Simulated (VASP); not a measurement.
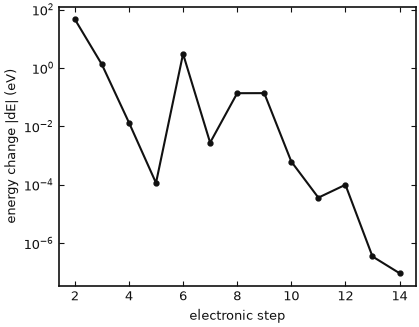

The plot shows the electronic steps of a calculation: energy change |dE|.

LiF (2 atoms in the cell), run with VASP.

INCAR
```
SIGMA = 0.010000
EDIFF = 1.00e-07
ALGO = Normal
METAGGA = R2SCAN
PREC = Accurate
IBRION = -1
ISIF = 2
ISMEAR = 0
NBANDS = 12
NELM = 120
NSW = 0
LASPH = .TRUE.
LCHARG = .FALSE.
LWAVE = .FALSE.
LREAL = .FALSE.
ENCUT = 600
```

KPOINTS
```
KPOINTS created by Atomic Simulation Environment
0
Gamma
10 10 10
0 0 0
```

POSCAR
```
Li F
 1.0000000000000000
     0.0188394048000000    1.9937624249000001    1.9937624249000001
     1.9937624249000001    0.0188394048000000    1.9937624249000001
     1.9937624249000001    1.9937624249000001    0.0188394048000000
 Li  F
   1   1
Cartesian
  0.0000000000000000  0.0000000000000000  0.0000000000000000
  2.0031821273000001  2.0031821273000001  2.0031821273000001
```

**Was self-consistency reached?**

It converged, after 14 steps. The energy change falls unevenly and jumps up by a factor of two or more 3 times on the way down, most sharply at step 6 (by about 4 orders of magnitude). The jump at step 6 comes where the charge density, held fixed for the first 5 steps, starts to be updated.

**What is the energy change at the start and at the end?**

It starts near 50 and ends near 9 × 10⁻⁸ eV.

Cost: the VASP run behind this (2 atoms in its input) took 52 s of wall time on one MPI rank of Intel Xeon Platinum 8488C. Command: `mpirun -np 1 vasp_std`. The host was shared, so the time is rough.
